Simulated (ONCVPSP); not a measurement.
# Pseudopotential generation for In

- system: indium (In, Z = 49), core [Kr], reference valence 4d10 5s1 (an ion of charge +2), valence charge 13.
- method: ONCV potential, PBE, fully relativistic, made with ONCVPSP 4.0.1

### The input
```
# ATOM AND REFERENCE CONFIGURATION
# atsym  z   nc   nv     iexc    psfile
  In 49.00    8    2        4      upf
#
#   n    l    f
    1    0    2.00
    2    0    2.00
    2    1    6.00
    3    0    2.00
    3    1    6.00
    3    2   10.00
    4    0    2.00
    4    1    6.00
    4    2   10.00
    5    0    1.00
#
# PSEUDOPOTENTIAL AND OPTIMIZATION
# lmax
    2
#
#   l,   rc,      ep,       ncon, nbas, qcut
    0    2.00    0.00    4    7    3.00
    1    1.35    0.27    3    7    4.80
    2    1.35    0.00    5   10   12.70
#
# LOCAL POTENTIAL
# lloc, lpopt,  rc(5),   dvloc0
    1    5    1.35    0.00
#
# VANDERBILT-KLEINMAN-BYLANDER PROJECTORs
# l, nproj, debl
    0    2    0.90
    1    0    3.10
    2    2    1.00
#
# MODEL CORE CHARGE
# icmod, fcfact, rcfact
    0    0.00    0.00
#
# LOG DERIVATIVE ANALYSIS
# epsh1, epsh2, depsh
   -3.00    5.00    0.02
#
# OUTPUT GRID
# rlmax, drl
    6.00    0.01
#
# TEST CONFIGURATIONS
# ncnf
    4
# nvcnf
#   n    l    f
    3
    4    2   10.00
    5    0    2.00
    5    1    1.00
#
    2
    4    2   10.00
    5    0    2.00
#
    2
    4    2   10.00
    5    0    0.00
#
    3
    4    2   10.00
    5    0    0.00
    5    1    3.00
#
```

Command:
```bash
oncvpspr.x < In.dat > In.out
```

### Log (extracts)
```
ONCVPSP  (Optimized Norm-Conservinng Vanderbilt PSeudopotential)
relativistic version 4.0.1

#   n    l    f        energy (Ha)
    1    0    2.00    -1.0199778D+03
    2    0    2.00    -1.5323951D+02
    2    1    6.00    -1.3519514D+02    -1.4294493D+02
    3    0    2.00    -2.9617682D+01
    3    1    6.00    -2.4064344D+01    -2.5464166D+01
    3    2   10.00    -1.6433823D+01    -1.6720595D+01
    4    0    2.00    -5.0579577D+00
    4    1    6.00    -3.4578203D+00    -3.7020889D+00
    4    2   10.00    -1.3293242D+00    -1.3614094D+00
    5    0    1.00    -8.6976746D-01

Reference configufation results
  iterations    23
  all-electron total energy (Ha)   -5.88231012D+03

Begin loop to  construct optimized pseudo wave functions
and semi-local pseudopoentials for all angular momenta

   Wellstate for l =  0  n =  6 kap= -1
     eigenvalue =   0.0302
     asymptotic potential =   0.5302
     half-point radius =  3.7277

Calculating optimized projector #   1

 for l=   0

    Fraction of norm inside rc  0.360506
    Optimizing pswf for qcut=   3.00 a_B^-1,  ecut=   4.50 Ha
    Residual kinetic energy error=  4.88D-03 Ha

    Energy error per electron        Cutoff
         Ha          eV             Ha
         0.01000     0.27211        3.87
         0.00100     0.02721        9.62
         0.00010     0.00272       23.23
         0.00001     0.00027       28.40

Calculating optimized projector #   2

 for l=   0

    Fraction of norm inside rc  0.137865
    Optimizing pswf for qcut=   3.00 a_B^-1,  ecut=   4.50 Ha
    Residual kinetic energy error=  6.56D-03 Ha

    Energy error per electron        Cutoff
         Ha          eV             Ha
         0.01000     0.27211        4.13
         0.00100     0.02721       15.54
         0.00010     0.00272       39.18
         0.00001     0.00027       46.00

   Wellstate for l =  1  n =  6 kap= -2
     eigenvalue =   0.2700
     asymptotic potential =   0.7700
     half-point radius =  3.9590

Calculating optimized projector #   1

 for l=   1

    Fraction of norm inside rc  0.031376
    Optimizing pswf for qcut=   4.79 a_B^-1,  ecut=  11.48 Ha
    Residual kinetic energy error=  1.84D-02 Ha
 ERROR pspot:  first pseudo wave function has node,          program will stop
 ERROR pspot: try changing psp parameters for this l
```

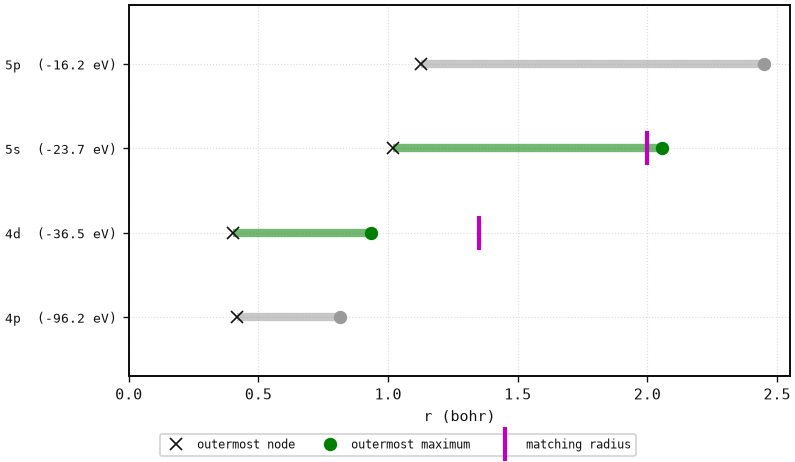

*Outer shells of the all-electron reference atom: each bar runs from the outermost node (or the nucleus) to the outermost maximum of u(r); the tick is the radius chosen for the pseudo-wave. Shells without a tick have no pseudo-wave of their own. Levels, nodes and maxima are from ld1.x, scalar-relativistic.*

- Radii against the shells: 4d: 1.35 bohr, outside the maximum; 5s: 2.00 bohr, between node and maximum.

### What the run reported

- outcome: ended with an error
- hardware: 1 CPU thread, shared host
- wall time: 0.63 s

### Diagnosis

The generator stopped with the message “ERROR pspot: first pseudo wave function has node, program will stop”. In words: the optimised pseudo-wave of the first projector has a node, so the radial equation cannot be inverted for a potential. It was at work on the p channel when it stopped.
